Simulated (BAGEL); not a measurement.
# SiH3Cl (chlorosilane) at HF/STO-3G (density fitting with qzvpp-jkfit)

Aim: the energy change on altering one bond length of SiH3Cl (chlorosilane) at HF/STO-3G (density fitting with qzvpp-jkfit), from 2 runs. 

The calculation is run with BAGEL 1.2.2.

19 further runs of the same task are left out: 4 that didn't finish, 15 set aside as unsound or not needed.

**1. The system as given**

SiH3Cl has 5 atoms, charge 0, and is taken as a singlet. As SMILES, `[SiH3]Cl`. Geometry: relaxed at PBE0-D4/def2-TZVP.

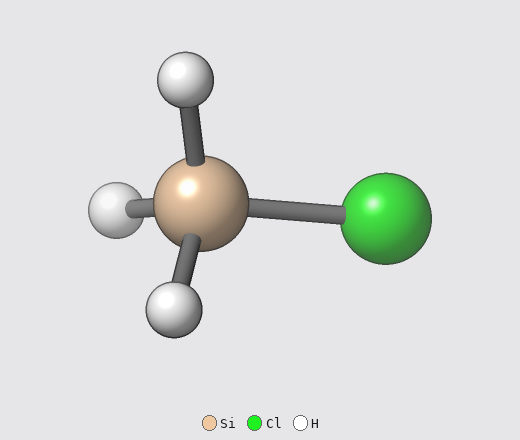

The structure, seen from a chosen angle (silicon light orange, chlorine green, hydrogen white).

**2. The energy at HF/STO-3G (density fitting with qzvpp-jkfit)**

File input.json:

```json
{ "bagel" : [

{
  "title" : "molecule",
  "basis" : "sto-3g",
  "df_basis" : "qzvpp-jkfit",
  "angstrom" : "true",
  "geometry" : [
    { "atom" : "Si", "xyz" : [      -0.112000,       0.018600,      -0.030900 ] },
    { "atom" : "Cl", "xyz" : [       1.838300,      -0.513500,       0.329900 ] },
    { "atom" : "H", "xyz" : [      -0.950900,      -0.488300,       1.079100 ] },
    { "atom" : "H", "xyz" : [      -0.534700,      -0.585700,      -1.314900 ] },
    { "atom" : "H", "xyz" : [      -0.190800,       1.495400,      -0.104700 ] }
  ]
},

{ "title" : "hf" },

{ "title" : "print", "file" : "orbitals.molden", "orbitals" : "true" }

]}
```

Started as:

```console
BAGEL_NUM_THREADS=1 BAGEL input.json > input.out
```

Output:

```text
* using 1 threads per process

  ===============================================================
  ===============================================================

  *** Geometry ***

  { "atom" : "Si", "xyz" : [     -0.211649,      0.035149,     -0.058393 ] },
  { "atom" : "Cl", "xyz" : [      3.473884,     -0.970374,      0.623421 ] },
  { "atom" : "H", "xyz" : [     -1.796941,     -0.922753,      2.039203 ] },
  { "atom" : "H", "xyz" : [     -1.010437,     -1.106813,     -2.484801 ] },
  { "atom" : "H", "xyz" : [     -0.360560,      2.825896,     -0.197854 ] },

  Number of auxiliary basis functions:      310

  Since a DF basis is specified, we compute 2- and 3-index integrals:
    o Being stored without compression. Storage requirement is 0.001 GB

  Number of basis functions:       21
  Number of electrons      :       34

    * METHOD: MOLECULE                             0.06

  *** RHF ***

  === Nuclear Repulsion ===
    86.3372182166

      * DIIS with orbital gradients will be used.

  === RHF iteration (sto-3g) ===
      0       -741.94097377          0.01117753           0.00
      1       -741.97191780          0.00177149           0.00
      2       -741.97263842          0.00041792           0.00
      3       -741.97269725          0.00003936           0.00
      4       -741.97269787          0.00000480           0.00
      5       -741.97269788          0.00000042           0.00
      6       -741.97269788          0.00000004           0.00
      7       -741.97269788          0.00000000           0.01
    * SCF iteration converged.

    * Permanent dipole moment:
           (    1.061434,    -0.289637,     0.196422) a.u.

    * METHOD: HF                                   0.09

    * METHOD: PRINT                                0.00

  ===============================================================
```

It took 0.29 s on 1 thread of Arm Neoverse V1, shared host.

**3. The distorted shape at the same level**

File job.json:

```json
{ "bagel" : [

{
  "title" : "molecule",
  "basis" : "sto-3g",
  "df_basis" : "qzvpp-jkfit",
  "angstrom" : true,
  "geometry" : [
    { "atom" : "Si", "xyz" : [      -0.017442,      -1.753530,       0.057658 ] },
    { "atom" : "Cl", "xyz" : [       1.932858,      -2.285630,       0.418458 ] },
    { "atom" : "H", "xyz" : [      -0.856342,      -2.260430,       1.167658 ] },
    { "atom" : "H", "xyz" : [      -0.440142,      -2.357830,      -1.226342 ] },
    { "atom" : "H", "xyz" : [      -0.190800,       1.495400,      -0.104700 ] }
  ]
},

{ "title" : "hf" },

{ "title" : "print", "file" : "orbitals.molden", "orbitals" : true }

]}
```

Started as:

```console
BAGEL_NUM_THREADS=1 BAGEL job.json > job.out
```

Output:

```text
* using 1 threads per process

  ===============================================================
  ===============================================================

  *** Geometry ***

  { "atom" : "Si", "xyz" : [     -0.032961,     -3.313691,      0.108958 ] },
  { "atom" : "Cl", "xyz" : [      3.652572,     -4.319215,      0.790771 ] },
  { "atom" : "H", "xyz" : [     -1.618252,     -4.271594,      2.206554 ] },
  { "atom" : "H", "xyz" : [     -0.831748,     -4.455653,     -2.317451 ] },
  { "atom" : "H", "xyz" : [     -0.360560,      2.825896,     -0.197854 ] },

  Number of auxiliary basis functions:      310

  Since a DF basis is specified, we compute 2- and 3-index integrals:
    o Being stored without compression. Storage requirement is 0.001 GB

  Number of basis functions:       21
  Number of electrons      :       34

    * METHOD: MOLECULE                             0.06

  *** RHF ***

  === Nuclear Repulsion ===
    82.3809961445

      * DIIS with orbital gradients will be used.

  === RHF iteration (sto-3g) ===
      0       -741.40589326          0.02029960           0.01
      1       -741.37094563          0.02138310           0.00
      2       -741.63397260          0.00434923           0.00
      3       -741.63752616          0.00221096           0.00
      4       -741.63853016          0.00080300           0.00
      5       -741.63865721          0.00032067           0.00
      6       -741.63868173          0.00001103           0.00
      7       -741.63868176          0.00000127           0.00
      8       -741.63868176          0.00000013           0.00
      9       -741.63868176          0.00000003           0.00
     10       -741.63868176          0.00000000           0.00
    * SCF iteration converged.

    * Permanent dipole moment:
           (    0.979074,     0.154356,     0.164032) a.u.

    * METHOD: HF                                   0.10

    * METHOD: PRINT                                0.00

  ===============================================================
```

Wall time 0.28 s (1 thread of Arm Neoverse V1, shared host).

**4. Summary of results**

Level: HF/STO-3G (density fitting with qzvpp-jkfit).

| quantity | value |
| --- | --- |
| first shape: total energy | -741.97270 Eh |
| first shape: dipole moment | 2.84 D |
| first shape: HOMO energy | -10.15 eV |
| first shape: LUMO energy | 9.58 eV |
| first shape: HOMO–LUMO gap | 19.73 eV |
| distorted shape: total energy | -741.63868 Eh |
| distorted shape: dipole moment | 2.55 D |
| distorted shape: HOMO energy | -4.91 eV |
| distorted shape: LUMO energy | 1.33 eV |
| distorted shape: HOMO–LUMO gap | 6.24 eV |
| energy change with the Si1–H5 bond stretched from 1.481 to 3.258 Å | 9.089 eV |

One bond (distorted shape) is far stretched, which a spin-restricted single reference describes badly; a broken-symmetry solution may lie lower. With the Si1–H5 bond stretched from 1.481 to 3.258 Å the energy rises by 9.09 eV (877 kJ/mol). The first shape isn't relaxed at this level, so the change isn't measured from a minimum. A restricted reference can't describe the breaking bond well at this length. The minimal basis adds a large error of its own.
